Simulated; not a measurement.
# Atomic calculation, with input and output: Br³⁺

Br³⁺ (Z = 35, 32 electrons) in the configuration [Ar] 3d10 4s2 4p1.5 5s0.5. Computed at this level: scalar-relativistic Kohn-Sham, HCTH/407, spin-unpolarised, spherical densities, point nucleus (the in-house radial solver).

The input:
```
Z 35
configuration [Ar] 3d10 4s2 4p1.5 5s0.5
relativity scalar-relativistic
functional hcth_407
spin unpolarised
nucleus point
c 137.035999084
```

Energies in input and log are in hartree, lengths in bohr.

Log:
```
1s      1   2.0000        -490.81412507
2s      1   2.0000         -65.35113548
2p      1   6.0000         -57.88364890
3s      1   2.0000         -10.34447046
3p      1   6.0000          -7.97562566
3d      1  10.0000          -4.04589907
4s      1   2.0000          -2.09008829
4p      1   1.5000          -1.55305864
5s      1   0.5000          -0.76348501
Etot -2605.1911309882653
Ekin 2661.304622058091
Encl -6233.5469516049
Eh 1059.7249095717834
Exc -92.67371101323994
err 6.113129292041342e-09
it 15
```

Orbitals:

| orbital | occupation | energy (eV) | ⟨r⟩ (bohr) | outer maximum (bohr) |
| --- | --- | --- | --- | --- |
| 1s | 2 | −13355.7 | 0.04277 | 0.0279 |
| 2s | 2 | −1778.3 | 0.1895 | 0.159 |
| 2p | 6 | −1575.1 | 0.1654 | 0.127 |
| 3s | 2 | −281.487 | 0.5504 | 0.484 |
| 3p | 6 | −217.028 | 0.5622 | 0.481 |
| 3d | 10 | −110.095 | 0.5834 | 0.429 |
| 4s | 2 | −56.874 | 1.527 | 1.36 |
| 4p | 1.5 | −42.261 | 1.733 | 1.52 |
| 5s | 0.5 | −20.775 | 3.510 | 3.29 |

Slater integrals of the outer shells (hartree):

| integral | value |
| --- | --- |
| F0(5s,5s) | 0.2555 |
| F0(5s,4p) | 0.3122 |
| G1(5s,4p) | 0.0310 |
| F0(5s,4s) | 0.3183 |
| G0(5s,4s) | 0.0197 |
| F0(5s,3d) | 0.3475 |
| G2(5s,3d) | 0.0120 |
| F0(4p,4p) | 0.5197 |

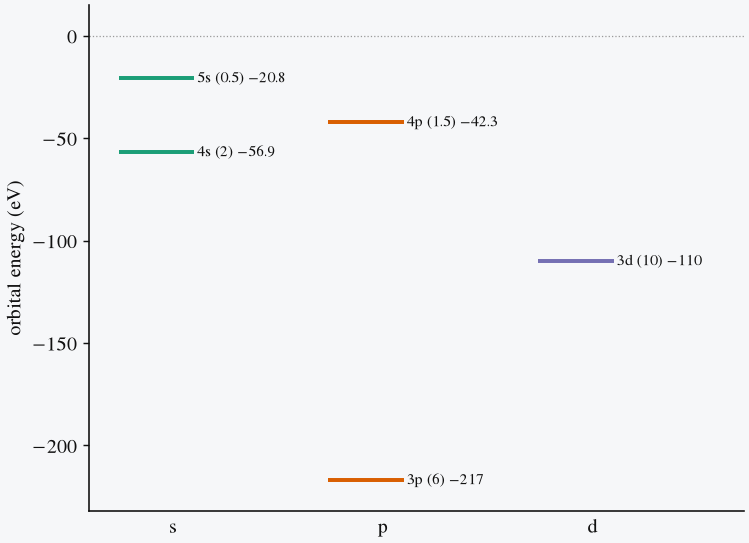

**Figure 1.** The outer levels are drawn (occupations in brackets). The highest occupied level is 5s at −20.8 eV. From the top down the occupied levels run 5s (−20.8 eV), 4p (−42.3 eV), 4s (−56.9 eV), 3d (−110.1 eV), 3p (−217.0 eV).

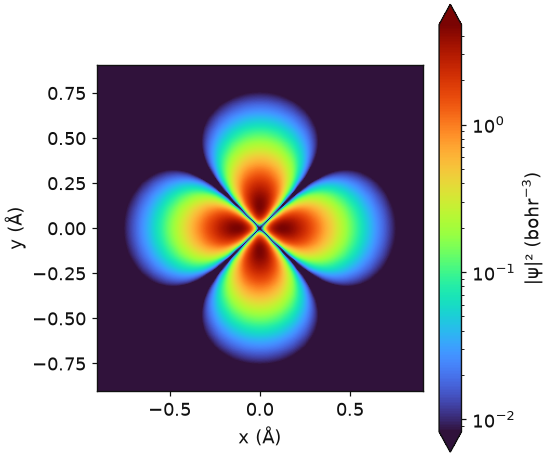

**Figure 2.** One occupied orbital is shown. In the xy plane through the nucleus, the colour gives |ψ|² on a logarithmic scale. (1 bohr = 0.529 Å.) The radial function comes from the spherical calculation and is multiplied by a real spherical harmonic; the overall sign is chosen so that the largest lobe of P(r) is positive; at the scalar-relativistic level it is the large component. It is 3d(x²−y²). It has two nodal planes at 45° to x and y and no radial node. The maximum of P² lies at 0.429 bohr, ⟨r⟩ = 0.583 bohr, 90 % of the charge lies within 0.958 bohr, and the eigenvalue is −110.1 eV, with 10 electrons in the shell.

Results in brief:

```tsv
quantity	value
outcome	converged
total energy	−2605.1911 hartree
kinetic energy	2661.3046 hartree
electron–nucleus energy	−6233.5470 hartree
Hartree energy	1059.7249 hartree
exchange–correlation energy	−92.673711 hartree
radius at density 0.001 e/bohr³	3.88 bohr
SCF iterations	15
hardware	1 CPU thread, shared host
```

Cost: the run behind this took 0.1 s on one thread (processor not recorded).
